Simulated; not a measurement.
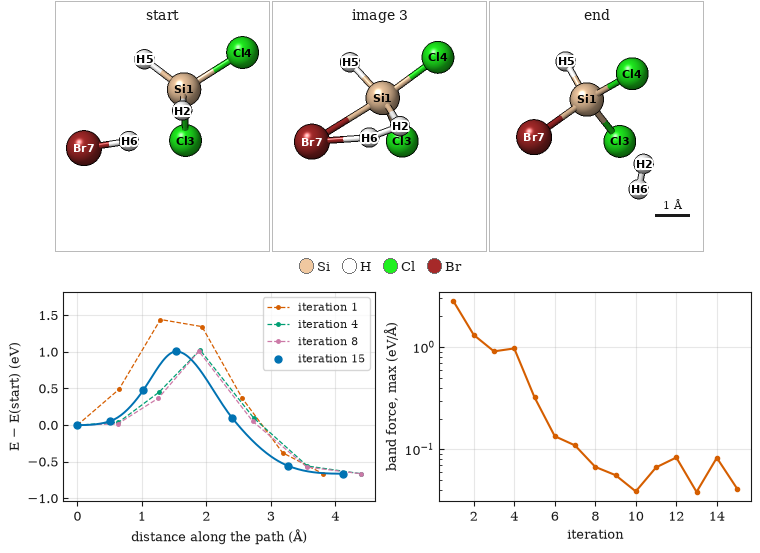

A search for the minimum-energy path of SiH3BrCl2 by the nudged elastic band. Images are numbered from 0 (start) to 6 (end). The plot follows the band through its iterations. A ball-and-stick model, seen from a free direction.

Theory: RKS LDA/def2-SVP.

The input:
```yaml
crystal:
  periodic: [false, false, false]
  atoms:
    - { symbol: Si, position_ang: [-0.328098, -0.686928, 0.284673] }
    - { symbol: H, position_ang: [-0.474225, 0.704962, 0.84568] }
    - { symbol: Cl, position_ang: [-1.083271, -0.68998, -1.61434] }
    - { symbol: Cl, position_ang: [-1.424678, -1.936377, 1.480489] }
    - { symbol: H, position_ang: [1.099009, -1.131146, 0.272212] }
    - { symbol: H, position_ang: [0.564444, 1.809832, -0.15944] }
    - { symbol: Br, position_ang: [1.646819, 1.929735, -1.109273] }
basis:
  gaussian: { orbitals: def2-SVP }
hamiltonian:
  xc: lda
neb:
  order_check: false
  images: 5
  f_tol: 0.05
  max_iterations: 60
  final_atoms:
    - { symbol: Si, position_ang: [0.45203916, -0.90409871, -0.23359165] }
    - { symbol: H, position_ang: [-1.06095316, 1.69192209, 0.81283882] }
    - { symbol: Cl, position_ang: [-0.95273847, -0.56216401, -1.67348847] }
    - { symbol: Cl, position_ang: [-0.44684487, -0.86396365, 1.60487409] }
    - { symbol: H, position_ang: [1.07163816, -2.24486487, -0.44356616] }
    - { symbol: H, position_ang: [-1.07097029, 2.24221339, 0.25542754] }
    - { symbol: Br, position_ang: [2.00782948, 0.64105376, -0.32249318] }
  initial_path:
    images:
      - { positions_ang: [[-0.328098, -0.686928, 0.284673], [-0.474225, 0.704962, 0.84568], [-1.083271, -0.68998, -1.61434], [-1.424678, -1.936377, 1.480489], [1.099009, -1.131146, 0.272212], [0.564444, 1.809832, -0.15944], [1.646819, 1.929735, -1.109273]] }
      - { positions_ang: [[-0.22510248, -0.67372148, 0.18387663], [-0.58364311, 0.80991098, 0.68018159], [-1.09299299, -0.68694605, -1.64201585], [-1.2005977, -1.68148228, 1.58289441], [1.08988343, -1.28440886, 0.10567944], [0.33093573, 1.77703072, -0.04685926], [1.68151712, 1.73971497, -0.86375597]] }
      - { positions_ang: [[-0.12210696, -0.66051495, 0.08308027], [-0.69306122, 0.91485995, 0.51468318], [-1.10271497, -0.6839121, -1.66969171], [-0.97651739, -1.42658756, 1.68529983], [1.08075786, -1.43767172, -0.06085311], [0.09742745, 1.74422944, 0.06572149], [1.71621524, 1.54969493, -0.61823894]] }
      - { positions_ang: [[-0.01911145, -0.64730843, -0.0177161], [-0.80247933, 1.01980893, 0.34918477], [-1.11243696, -0.68087815, -1.69736756], [-0.75243709, -1.17169284, 1.78770524], [1.07163228, -1.59093458, -0.22738567], [-0.13608082, 1.71142817, 0.17830223], [1.75091336, 1.3596749, -0.37272191]] }
      - { positions_ang: [[0.13793875, -0.73290519, -0.08967462], [-0.88863727, 1.24384665, 0.50373612], [-1.05920413, -0.64130677, -1.68940786], [-0.65057302, -1.06911645, 1.72676152], [1.07163424, -1.80891134, -0.29944583], [-0.44771064, 1.88835657, 0.20401067], [1.83655207, 1.12013452, -0.355979]] }
      - { positions_ang: [[0.29498896, -0.81850195, -0.16163313], [-0.97479522, 1.46788437, 0.65828747], [-1.0059713, -0.60173539, -1.68144816], [-0.54870894, -0.96654005, 1.66581781], [1.0716362, -2.02688811, -0.371506], [-0.75934047, 2.06528498, 0.2297191], [1.92219077, 0.88059414, -0.33923609]] }
      - { positions_ang: [[0.45203916, -0.90409871, -0.23359165], [-1.06095316, 1.69192209, 0.81283882], [-0.95273847, -0.56216401, -1.67348847], [-0.44684487, -0.86396365, 1.60487409], [1.07163816, -2.24486487, -0.44356616], [-1.07097029, 2.24221339, 0.25542754], [2.00782948, 0.64105376, -0.32249318]] }
```

Launched with:
```bash
dft run input.yaml --threads 2 --pin off --max-ram 3072MiB --backend cpu --events-out ev --progress --plain --runs-dir out
```

How did the profile develop, and is the result final?

Answer. The result is final at these settings. The band converged in 15 iterations. The largest component of the band force went from 2.8 to 0.041 eV/Å. The climbing image converged on the top of the path. Its vibrational analysis gives one imaginary mode (630i cm⁻¹), as a transition state must have. The first iteration put the highest image at 1.44 eV. The highest point, image 3, lies 1.01 eV above the start and 1.67 eV above the end; the end is at −0.66 eV relative to the start.

Cost: 60 s on 2 threads of Intel(R) Xeon(R) Platinum 8488C (Sapphire Rapids) (shared host), peak memory 0.17 GiB.
